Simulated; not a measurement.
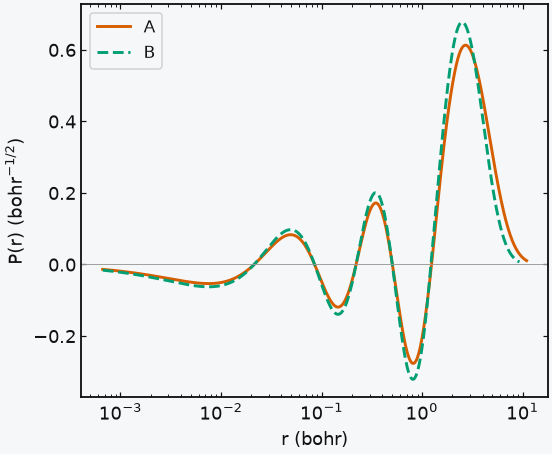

Two charge states of rhenium were computed: Re in [Xe] 4f14 5d5 6s2 (high spin); Re⁺ in [Kr] 4d10 4f14 5s2 5p5 5d5 6s2 (high spin). Computed with the in-house radial solver: scalar-relativistic Kohn-Sham, SCAN, spin-polarised, spherical densities, finite nucleus.

The plot shows P(r) = r R(r) of the 6s down orbital in both runs (large components where relativistic).

> Which curve belongs to which run?

A is Re in [Xe] 4f14 5d5 6s2 (high spin) (⟨r⟩ = 3.29 bohr, eigenvalue −5.13 eV); B is Re⁺ in [Kr] 4d10 4f14 5s2 5p5 5d5 6s2 (high spin) (⟨r⟩ = 2.89 bohr, eigenvalue −13.0 eV). Fewer electrons screen less, so the orbital shrinks.

Of two timed runs behind this, the shorter took 0.4 s of wall time and the longer 1.1 s, on one thread (processor not recorded).
